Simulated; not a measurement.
# Run report: BH₂Cl₂OF, molecular dynamics (part 1 of 4)

BH₂Cl₂OF, computed with RHF/def2-SVP.

It belongs to a series of runs on one base structure; here: dynamics from the highest image of the converged band. Figures and captions count atoms from 1; the log counts them from 0 in places.

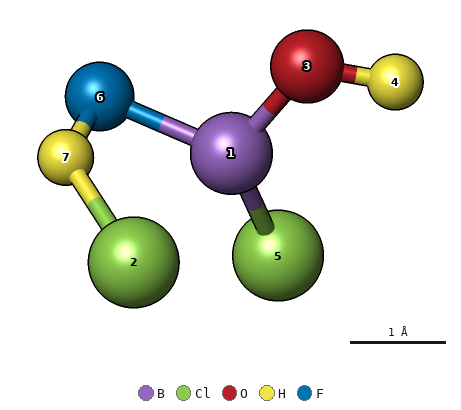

**Figure 1.** The structure as given in the input (ball-and-stick view, seen at a tilt; atoms are numbered from 1 in the order of the input).

**Key numbers**

- outcome: finished
- mean temperature over the second half: 2854 K
- trajectory: 200 steps, 100 fs
- ensemble: nve
- temperature in the input: 100.0 K
- time step: 0.5 fs
- potential energy (last step): −30446.0248 eV
- mean-field energy (last step): −30446.0248 eV
- largest force (length of the vector) (last step): 2.382 eV/Å
- hardware: 1 thread of Arm Neoverse V1, 24 GiB of memory available, shared host
- wall time: 5.1 min
- peak memory: 0.16 GiB

**Remarks**

So short a trajectory is not equilibrated.

**The input**
```yaml
crystal:
  periodic: [false, false, false]
  atoms:
    - { symbol: B, position_ang: [0.011139, 0.196202, 0.002496] }
    - { symbol: Cl, position_ang: [-0.112352, -0.145585, 2.130945] }
    - { symbol: O, position_ang: [1.232407, -0.067125, -0.458775] }
    - { symbol: H, position_ang: [1.315273, -0.844394, -0.988917] }
    - { symbol: Cl, position_ang: [-1.481681, -0.369412, -0.772817] }
    - { symbol: F, position_ang: [-0.076311, 1.66394, 0.417094] }
    - { symbol: H, position_ang: [-0.117276, 1.322373, 1.445774] }
basis:
  gaussian: { orbitals: def2-SVP }
hamiltonian:
  xc: hf
md:
  timestep: 0.5
  n_steps: 200
  ensemble: nve
  temperature: 100.0
  initial_velocities: maxwell_boltzmann
  seed: 10313
```

Run as:
```bash
dft run input.yaml --threads 1 --pin off --max-ram 2048MiB --backend cpu --events-out ev --progress --plain --runs-dir out
```

**Log**
```
Engine: dft, aarch64-unknown-linux-gnu
Functional definition: HF
  exchange = exact_x
  correlation = 0
910 factors; integrals over basis functions are off by at most 3.2e-4 eV
mean field evaluation 1: about -30441.1512 eV, gradient 3.6e1 eV
mean field evaluation 2: about -30441.2942 eV, gradient 3.6e1 eV
mean field evaluation 4: about -30443.9612 eV, gradient 2.6e0 eV
mean field evaluation 8: about -30443.9928 eV, gradient 1.4e-4 eV
mean field -30443.99283316 eV, -1118.7961009390 hartree, gradient 2.0e-5 eV, S^2 0.000000; 0 other end points of the search recorded, 0 dependent functions left out
the calculation of the forces begins
reference -30443.99283316 eV, -1118.7961009390 hartree; 29, 29 occupied and 59, 59 virtual orbitals, 910 factors
md step     0: t =     0.00 fs  T =   100.0 K  F+E_penalty+E_count = -30443.99283316 eV  E_kin = 0.064630 eV  conserved = -30443.92820316 eV  (35 SCF iters)
these checks for a lower state are left out or cut short: starts, cluster_reference, orbital_swaps, neighbouring_geometries, increment
910 factors; integrals over basis functions are off by at most 3.2e-4 eV
mean field evaluation 16: about -30443.9922 eV, gradient 8.4e-3 eV
mean field -30443.99216419 eV, -1118.7960763551 hartree, gradient 8.5e-5 eV, S^2 0.000000; 0 other end points of the search recorded, 0 dependent functions left out
the calculation of the forces begins
reference -30443.99216419 eV, -1118.7960763551 hartree; 29, 29 occupied and 59, 59 virtual orbitals, 910 factors
md step     1: t =     0.50 fs  T =    99.0 K  F+E_penalty+E_count = -30443.99216419 eV  E_kin = 0.063972 eV  conserved = -30443.92819211 eV  (35 SCF iters)
[... from here on the SCF iterations and repeated set-up lines of each step are left out, up to the last step ...]
md step     2: t =     1.00 fs  T =    96.1 K  F+E_penalty+E_count = -30443.99029192 eV  E_kin = 0.062121 eV  conserved = -30443.92817047 eV  (35 SCF iters)
md step     3: t =     1.50 fs  T =    91.9 K  F+E_penalty+E_count = -30443.98753915 eV  E_kin = 0.059397 eV  conserved = -30443.92814220 eV  (34 SCF iters)
md step     4: t =     2.00 fs  T =    87.0 K  F+E_penalty+E_count = -30443.98433849 eV  E_kin = 0.056227 eV  conserved = -30443.92811109 eV  (35 SCF iters)
md step     5: t =     2.50 fs  T =    82.1 K  F+E_penalty+E_count = -30443.98117152 eV  E_kin = 0.053091 eV  conserved = -30443.92808003 eV  (35 SCF iters)
md step     6: t =     3.00 fs  T =    78.1 K  F+E_penalty+E_count = -30443.97852329 eV  E_kin = 0.050473 eV  conserved = -30443.92805018 eV  (35 SCF iters)
md step     7: t =     3.50 fs  T =    75.6 K  F+E_penalty+E_count = -30443.97686312 eV  E_kin = 0.048842 eV  conserved = -30443.92802135 eV  (35 SCF iters)
md step     8: t =     4.00 fs  T =    75.3 K  F+E_penalty+E_count = -30443.97664648 eV  E_kin = 0.048654 eV  conserved = -30443.92799288 eV  (34 SCF iters)
md step     9: t =     4.50 fs  T =    77.9 K  F+E_penalty+E_count = -30443.97832444 eV  E_kin = 0.050360 eV  conserved = -30443.92796439 eV  (35 SCF iters)
md step    10: t =     5.00 fs  T =    84.2 K  F+E_penalty+E_count = -30443.98234944 eV  E_kin = 0.054414 eV  conserved = -30443.92793588 eV  (35 SCF iters)
md step    11: t =     5.50 fs  T =    94.8 K  F+E_penalty+E_count = -30443.98917724 eV  E_kin = 0.061270 eV  conserved = -30443.92790735 eV  (34 SCF iters)
md step    12: t =     6.00 fs  T =   110.5 K  F+E_penalty+E_count = -30443.99927330 eV  E_kin = 0.071397 eV  conserved = -30443.92787639 eV  (36 SCF iters)
md step    13: t =     6.50 fs  T =   132.0 K  F+E_penalty+E_count = -30444.01314312 eV  E_kin = 0.085303 eV  conserved = -30443.92784025 eV  (35 SCF iters)
md step    14: t =     7.00 fs  T =   160.3 K  F+E_penalty+E_count = -30444.03138447 eV  E_kin = 0.103589 eV  conserved = -30443.92779503 eV  (35 SCF iters)
md step    15: t =     7.50 fs  T =   196.5 K  F+E_penalty+E_count = -30444.05475663 eV  E_kin = 0.127018 eV  conserved = -30443.92773867 eV  (35 SCF iters)
md step    16: t =     8.00 fs  T =   242.2 K  F+E_penalty+E_count = -30444.08422662 eV  E_kin = 0.156551 eV  conserved = -30443.92767544 eV  (35 SCF iters)
md step    17: t =     8.50 fs  T =   299.1 K  F+E_penalty+E_count = -30444.12092569 eV  E_kin = 0.193303 eV  conserved = -30443.92762302 eV  (35 SCF iters)
md step    18: t =     9.00 fs  T =   368.7 K  F+E_penalty+E_count = -30444.16591607 eV  E_kin = 0.238295 eV  conserved = -30443.92762149 eV  (35 SCF iters)
md step    19: t =     9.50 fs  T =   451.7 K  F+E_penalty+E_count = -30444.21964545 eV  E_kin = 0.291905 eV  conserved = -30443.92774077 eV  (36 SCF iters)
md step    20: t =    10.00 fs  T =   546.1 K  F+E_penalty+E_count = -30444.28099438 eV  E_kin = 0.352918 eV  conserved = -30443.92807672 eV  (59 SCF iters)
md step    21: t =    10.50 fs  T =   645.6 K  F+E_penalty+E_count = -30444.34600036 eV  E_kin = 0.417283 eV  conserved = -30443.92871746 eV  (35 SCF iters)
md step    22: t =    11.00 fs  T =   738.3 K  F+E_penalty+E_count = -30444.40680965 eV  E_kin = 0.477161 eV  conserved = -30443.92964899 eV  (35 SCF iters)
md step    23: t =    11.50 fs  T =   807.1 K  F+E_penalty+E_count = -30444.45223413 eV  E_kin = 0.521628 eV  conserved = -30443.93060640 eV  (37 SCF iters)
md step    24: t =    12.00 fs  T =   837.0 K  F+E_penalty+E_count = -30444.47194780 eV  E_kin = 0.540961 eV  conserved = -30443.93098656 eV  (36 SCF iters)
md step    25: t =    12.50 fs  T =   828.0 K  F+E_penalty+E_count = -30444.46520831 eV  E_kin = 0.535119 eV  conserved = -30443.93008929 eV  (37 SCF iters)
md step    26: t =    13.00 fs  T =   807.9 K  F+E_penalty+E_count = -30444.45004408 eV  E_kin = 0.522168 eV  conserved = -30443.92787650 eV  (37 SCF iters)
md step    27: t =    13.50 fs  T =   830.0 K  F+E_penalty+E_count = -30444.46209464 eV  E_kin = 0.536436 eV  conserved = -30443.92565890 eV  (36 SCF iters)
md step    28: t =    14.00 fs  T =   942.9 K  F+E_penalty+E_count = -30444.53473772 eV  E_kin = 0.609373 eV  conserved = -30443.92536444 eV  (36 SCF iters)
md step    29: t =    14.50 fs  T =  1151.9 K  F+E_penalty+E_count = -30444.67200601 eV  E_kin = 0.744488 eV  conserved = -30443.92751851 eV  (36 SCF iters)
md step    30: t =    15.00 fs  T =  1409.7 K  F+E_penalty+E_count = -30444.84165256 eV  E_kin = 0.911066 eV  conserved = -30443.93058631 eV  (36 SCF iters)
md step    31: t =    15.50 fs  T =  1646.6 K  F+E_penalty+E_count = -30444.99687088 eV  E_kin = 1.064192 eV  conserved = -30443.93267866 eV  (36 SCF iters)
md step    32: t =    16.00 fs  T =  1811.5 K  F+E_penalty+E_count = -30445.10391438 eV  E_kin = 1.170797 eV  conserved = -30443.93311769 eV  (37 SCF iters)
md step    33: t =    16.50 fs  T =  1889.3 K  F+E_penalty+E_count = -30445.15338914 eV  E_kin = 1.221058 eV  conserved = -30443.93233114 eV  (37 SCF iters)
md step    34: t =    17.00 fs  T =  1894.1 K  F+E_penalty+E_count = -30445.15518151 eV  E_kin = 1.224144 eV  conserved = -30443.93103723 eV  (36 SCF iters)
md step    35: t =    17.50 fs  T =  1854.1 K  F+E_penalty+E_count = -30445.12808215 eV  E_kin = 1.198327 eV  conserved = -30443.92975560 eV  (37 SCF iters)
md step    36: t =    18.00 fs  T =  1799.4 K  F+E_penalty+E_count = -30445.09167859 eV  E_kin = 1.162946 eV  conserved = -30443.92873249 eV  (37 SCF iters)
md step    37: t =    18.50 fs  T =  1754.8 K  F+E_penalty+E_count = -30445.06216660 eV  E_kin = 1.134134 eV  conserved = -30443.92803223 eV  (38 SCF iters)
md step    38: t =    19.00 fs  T =  1738.1 K  F+E_penalty+E_count = -30445.05097771 eV  E_kin = 1.123341 eV  conserved = -30443.92763665 eV  (38 SCF iters)
md step    39: t =    19.50 fs  T =  1759.7 K  F+E_penalty+E_count = -30445.06478308 eV  E_kin = 1.137273 eV  conserved = -30443.92751042 eV  (38 SCF iters)
md step    40: t =    20.00 fs  T =  1823.0 K  F+E_penalty+E_count = -30445.10587029 eV  E_kin = 1.178236 eV  conserved = -30443.92763475 eV  (38 SCF iters)
md step    41: t =    20.50 fs  T =  1925.3 K  F+E_penalty+E_count = -30445.17236024 eV  E_kin = 1.244343 eV  conserved = -30443.92801684 eV  (38 SCF iters)
md step    42: t =    21.00 fs  T =  2057.0 K  F+E_penalty+E_count = -30445.25810860 eV  E_kin = 1.329430 eV  conserved = -30443.92867842 eV  (38 SCF iters)
md step    43: t =    21.50 fs  T =  2201.6 K  F+E_penalty+E_count = -30445.35248799 eV  E_kin = 1.422874 eV  conserved = -30443.92961443 eV  (37 SCF iters)
md step    44: t =    22.00 fs  T =  2336.3 K  F+E_penalty+E_count = -30445.44068585 eV  E_kin = 1.509969 eV  conserved = -30443.93071694 eV  (36 SCF iters)
md step    45: t =    22.50 fs  T =  2435.4 K  F+E_penalty+E_count = -30445.50565285 eV  E_kin = 1.573976 eV  conserved = -30443.93167680 eV  (35 SCF iters)
md step    46: t =    23.00 fs  T =  2477.3 K  F+E_penalty+E_count = -30445.53304569 eV  E_kin = 1.601096 eV  conserved = -30443.93194956 eV  (35 SCF iters)
md step    47: t =    23.50 fs  T =  2457.7 K  F+E_penalty+E_count = -30445.51938660 eV  E_kin = 1.588384 eV  conserved = -30443.93100289 eV  (35 SCF iters)
md step    48: t =    24.00 fs  T =  2399.6 K  F+E_penalty+E_count = -30445.47966663 eV  E_kin = 1.550876 eV  conserved = -30443.92879066 eV  (35 SCF iters)
md step    49: t =    24.50 fs  T =  2351.6 K  F+E_penalty+E_count = -30445.44634362 eV  E_kin = 1.519870 eV  conserved = -30443.92647385 eV  (35 SCF iters)
md step    50: t =    25.00 fs  T =  2362.3 K  F+E_penalty+E_count = -30445.45249084 eV  E_kin = 1.526738 eV  conserved = -30443.92575261 eV  (35 SCF iters)
md step    51: t =    25.50 fs  T =  2446.0 K  F+E_penalty+E_count = -30445.50808667 eV  E_kin = 1.580828 eV  conserved = -30443.92725855 eV  (35 SCF iters)
md step    52: t =    26.00 fs  T =  2570.9 K  F+E_penalty+E_count = -30445.59137540 eV  E_kin = 1.661540 eV  conserved = -30443.92983496 eV  (35 SCF iters)
md step    53: t =    26.50 fs  T =  2681.4 K  F+E_penalty+E_count = -30445.66475486 eV  E_kin = 1.732961 eV  conserved = -30443.93179371 eV  (37 SCF iters)
md step    54: t =    27.00 fs  T =  2733.0 K  F+E_penalty+E_count = -30445.69868681 eV  E_kin = 1.766330 eV  conserved = -30443.93235650 eV  (38 SCF iters)
md step    55: t =    27.50 fs  T =  2710.8 K  F+E_penalty+E_count = -30445.68376789 eV  E_kin = 1.751976 eV  conserved = -30443.93179212 eV  (37 SCF iters)
md step    56: t =    28.00 fs  T =  2626.3 K  F+E_penalty+E_count = -30445.62805410 eV  E_kin = 1.697404 eV  conserved = -30443.93064962 eV  (38 SCF iters)
md step    57: t =    28.50 fs  T =  2505.3 K  F+E_penalty+E_count = -30445.54862151 eV  E_kin = 1.619173 eV  conserved = -30443.92944888 eV  (37 SCF iters)
md step    58: t =    29.00 fs  T =  2375.9 K  F+E_penalty+E_count = -30445.46397923 eV  E_kin = 1.535530 eV  conserved = -30443.92844958 eV  (37 SCF iters)
md step    59: t =    29.50 fs  T =  2262.4 K  F+E_penalty+E_count = -30445.38991461 eV  E_kin = 1.462179 eV  conserved = -30443.92773556 eV  (39 SCF iters)
md step    60: t =    30.00 fs  T =  2182.6 K  F+E_penalty+E_count = -30445.33791857 eV  E_kin = 1.410611 eV  conserved = -30443.92730740 eV  (38 SCF iters)
md step    61: t =    30.50 fs  T =  2147.3 K  F+E_penalty+E_count = -30445.31493046 eV  E_kin = 1.387782 eV  conserved = -30443.92714887 eV  (38 SCF iters)
md step    62: t =    31.00 fs  T =  2160.3 K  F+E_penalty+E_count = -30445.32345886 eV  E_kin = 1.396201 eV  conserved = -30443.92725804 eV  (39 SCF iters)
md step    63: t =    31.50 fs  T =  2218.7 K  F+E_penalty+E_count = -30445.36159449 eV  E_kin = 1.433941 eV  conserved = -30443.92765380 eV  (39 SCF iters)
md step    64: t =    32.00 fs  T =  2312.3 K  F+E_penalty+E_count = -30445.42278627 eV  E_kin = 1.494424 eV  conserved = -30443.92836219 eV  (39 SCF iters)
md step    65: t =    32.50 fs  T =  2423.3 K  F+E_penalty+E_count = -30445.49558299 eV  E_kin = 1.566204 eV  conserved = -30443.92937891 eV  (38 SCF iters)
md step    66: t =    33.00 fs  T =  2527.3 K  F+E_penalty+E_count = -30445.56395980 eV  E_kin = 1.633368 eV  conserved = -30443.93059226 eV  (38 SCF iters)
md step    67: t =    33.50 fs  T =  2595.9 K  F+E_penalty+E_count = -30445.60939328 eV  E_kin = 1.677718 eV  conserved = -30443.93167560 eV  (37 SCF iters)
md step    68: t =    34.00 fs  T =  2605.7 K  F+E_penalty+E_count = -30445.61613874 eV  E_kin = 1.684096 eV  conserved = -30443.93204257 eV  (37 SCF iters)
md step    69: t =    34.50 fs  T =  2551.4 K  F+E_penalty+E_count = -30445.57999730 eV  E_kin = 1.648963 eV  conserved = -30443.93103441 eV  (37 SCF iters)
md step    70: t =    35.00 fs  T =  2457.6 K  F+E_penalty+E_count = -30445.51704996 eV  E_kin = 1.588358 eV  conserved = -30443.92869147 eV  (36 SCF iters)
md step    71: t =    35.50 fs  T =  2377.3 K  F+E_penalty+E_count = -30445.46261973 eV  E_kin = 1.536445 eV  conserved = -30443.92617470 eV  (37 SCF iters)
md step    72: t =    36.00 fs  T =  2364.4 K  F+E_penalty+E_count = -30445.45346234 eV  E_kin = 1.528126 eV  conserved = -30443.92533611 eV  (37 SCF iters)
md step    73: t =    36.50 fs  T =  2436.6 K  F+E_penalty+E_count = -30445.50163997 eV  E_kin = 1.574754 eV  conserved = -30443.92688635 eV  (37 SCF iters)
md step    74: t =    37.00 fs  T =  2560.9 K  F+E_penalty+E_count = -30445.58472417 eV  E_kin = 1.655142 eV  conserved = -30443.92958254 eV  (37 SCF iters)
md step    75: t =    37.50 fs  T =  2678.9 K  F+E_penalty+E_count = -30445.66296258 eV  E_kin = 1.731350 eV  conserved = -30443.93161305 eV  (37 SCF iters)
md step    76: t =    38.00 fs  T =  2743.3 K  F+E_penalty+E_count = -30445.70514137 eV  E_kin = 1.772970 eV  conserved = -30443.93217103 eV  (37 SCF iters)
md step    77: t =    38.50 fs  T =  2738.3 K  F+E_penalty+E_count = -30445.70128613 eV  E_kin = 1.769742 eV  conserved = -30443.93154397 eV  (37 SCF iters)
md step    78: t =    39.00 fs  T =  2675.5 K  F+E_penalty+E_count = -30445.65957275 eV  E_kin = 1.729185 eV  conserved = -30443.93038765 eV  (37 SCF iters)
md step    79: t =    39.50 fs  T =  2580.6 K  F+E_penalty+E_count = -30445.59703024 eV  E_kin = 1.667821 eV  conserved = -30443.92920960 eV  (38 SCF iters)
md step    80: t =    40.00 fs  T =  2481.1 K  F+E_penalty+E_count = -30445.53176969 eV  E_kin = 1.603512 eV  conserved = -30443.92825810 eV  (38 SCF iters)
md step    81: t =    40.50 fs  T =  2400.2 K  F+E_penalty+E_count = -30445.47885735 eV  E_kin = 1.551257 eV  conserved = -30443.92760000 eV  (38 SCF iters)
md step    82: t =    41.00 fs  T =  2354.5 K  F+E_penalty+E_count = -30445.44892733 eV  E_kin = 1.521701 eV  conserved = -30443.92722678 eV  (38 SCF iters)
md step    83: t =    41.50 fs  T =  2353.4 K  F+E_penalty+E_count = -30445.44808861 eV  E_kin = 1.520973 eV  conserved = -30443.92711570 eV  (38 SCF iters)
md step    84: t =    42.00 fs  T =  2399.6 K  F+E_penalty+E_count = -30445.47815020 eV  E_kin = 1.550889 eV  conserved = -30443.92726114 eV  (39 SCF iters)
md step    85: t =    42.50 fs  T =  2489.5 K  F+E_penalty+E_count = -30445.53667581 eV  E_kin = 1.608996 eV  conserved = -30443.92767970 eV  (38 SCF iters)
md step    86: t =    43.00 fs  T =  2612.4 K  F+E_penalty+E_count = -30445.61677045 eV  E_kin = 1.688369 eV  conserved = -30443.92840182 eV  (38 SCF iters)
md step    87: t =    43.50 fs  T =  2750.1 K  F+E_penalty+E_count = -30445.70680072 eV  E_kin = 1.777377 eV  conserved = -30443.92942344 eV  (38 SCF iters)
md step    88: t =    44.00 fs  T =  2878.0 K  F+E_penalty+E_count = -30445.79071613 eV  E_kin = 1.860083 eV  conserved = -30443.93063269 eV  (37 SCF iters)
md step    89: t =    44.50 fs  T =  2968.3 K  F+E_penalty+E_count = -30445.85012461 eV  E_kin = 1.918422 eV  conserved = -30443.93170274 eV  (37 SCF iters)
md step    90: t =    45.00 fs  T =  2997.9 K  F+E_penalty+E_count = -30445.86957021 eV  E_kin = 1.937520 eV  conserved = -30443.93204990 eV  (37 SCF iters)
md step    91: t =    45.50 fs  T =  2961.8 K  F+E_penalty+E_count = -30445.84527494 eV  E_kin = 1.914214 eV  conserved = -30443.93106080 eV  (37 SCF iters)
md step    92: t =    46.00 fs  T =  2885.3 K  F+E_penalty+E_count = -30445.79352504 eV  E_kin = 1.864787 eV  conserved = -30443.92873834 eV  (37 SCF iters)
md step    93: t =    46.50 fs  T =  2820.9 K  F+E_penalty+E_count = -30445.74941305 eV  E_kin = 1.823115 eV  conserved = -30443.92629760 eV  (37 SCF iters)
md step    94: t =    47.00 fs  T =  2820.7 K  F+E_penalty+E_count = -30445.74859362 eV  E_kin = 1.823023 eV  conserved = -30443.92557031 eV  (37 SCF iters)
md step    95: t =    47.50 fs  T =  2900.0 K  F+E_penalty+E_count = -30445.80147734 eV  E_kin = 1.874291 eV  conserved = -30443.92718610 eV  (37 SCF iters)
md step    96: t =    48.00 fs  T =  3024.1 K  F+E_penalty+E_count = -30445.88436671 eV  E_kin = 1.954463 eV  conserved = -30443.92990417 eV  (36 SCF iters)
md step    97: t =    48.50 fs  T =  3133.5 K  F+E_penalty+E_count = -30445.95710127 eV  E_kin = 2.025199 eV  conserved = -30443.93190224 eV  (38 SCF iters)
md step    98: t =    49.00 fs  T =  3182.0 K  F+E_penalty+E_count = -30445.98891722 eV  E_kin = 2.056513 eV  conserved = -30443.93240458 eV  (38 SCF iters)
md step    99: t =    49.50 fs  T =  3154.9 K  F+E_penalty+E_count = -30445.97070296 eV  E_kin = 2.038986 eV  conserved = -30443.93171737 eV  (38 SCF iters)
md step   100: t =    50.00 fs  T =  3065.3 K  F+E_penalty+E_count = -30445.91160950 eV  E_kin = 1.981107 eV  conserved = -30443.93050257 eV  (37 SCF iters)
md step   101: t =    50.50 fs  T =  2940.4 K  F+E_penalty+E_count = -30445.82963787 eV  E_kin = 1.900369 eV  conserved = -30443.92926916 eV  (37 SCF iters)
md step   102: t =    51.00 fs  T =  2809.2 K  F+E_penalty+E_count = -30445.74382507 eV  E_kin = 1.815558 eV  conserved = -30443.92826746 eV  (38 SCF iters)
md step   103: t =    51.50 fs  T =  2696.1 K  F+E_penalty+E_count = -30445.67006769 eV  E_kin = 1.742497 eV  conserved = -30443.92757072 eV  (38 SCF iters)
md step   104: t =    52.00 fs  T =  2618.7 K  F+E_penalty+E_count = -30445.61965687 eV  E_kin = 1.692483 eV  conserved = -30443.92717406 eV  (38 SCF iters)
md step   105: t =    52.50 fs  T =  2587.1 K  F+E_penalty+E_count = -30445.59911928 eV  E_kin = 1.672062 eV  conserved = -30443.92705737 eV  (39 SCF iters)
md step   106: t =    53.00 fs  T =  2604.3 K  F+E_penalty+E_count = -30445.61040070 eV  E_kin = 1.683186 eV  conserved = -30443.92721451 eV  (38 SCF iters)
md step   107: t =    53.50 fs  T =  2666.4 K  F+E_penalty+E_count = -30445.65092873 eV  E_kin = 1.723270 eV  conserved = -30443.92765863 eV  (38 SCF iters)
```
